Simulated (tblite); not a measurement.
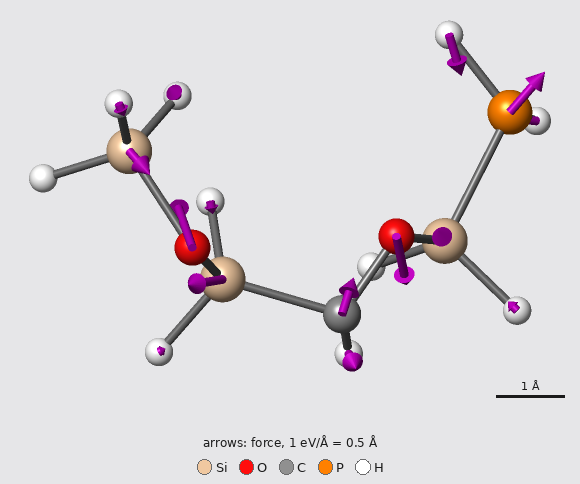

Starting geometry of CH10O2PSi3 (multiplicity 2) with the computed forces as purple arrows. Style: ball-and-stick. Shown at a tilt.

Method: tblite, GFN2-xTB geometry optimisation, gas phase. 

> What follows when this structure is relaxed?

It isn't relaxed: the largest force vector, on an O atom, is 2.89 eV/Å. The final displacements have little in common with the starting forces (cosine between the two patterns 0.27). The atom that moves furthest after the best rigid fit is an H atom (2.51 Å). By element the largest moves are H 2.51 Å, P 1.53 Å, O 1.28 Å, Si 1.26 Å, C 0.99 Å. Among the contacts that change: Si–Si 2.733 → 3.138 Å, O–Si 1.723 → 1.618 Å, H–P 1.453 → 1.386 Å, C–O 1.403 → 1.336 Å. Among the angles between lasting bonds that change: Si–O–Si 105.5° → 151.0°, C–O–Si 104.1° → 133.4°, Si–C–H 106.8° → 125.3°. Among other motions, groups turn about O–Si by about 150°, O–Si by about 105°. After 253 geometry steps the energy has fallen by 2.356 eV.

Run time: the GFN2-xTB geometry optimisation behind this (17 atoms in its input) needed 3.1 s (wall time) on one thread of Intel Xeon Platinum 8488C, with a peak memory of 0.19 GiB. The host was shared with other jobs, which can slow a run.
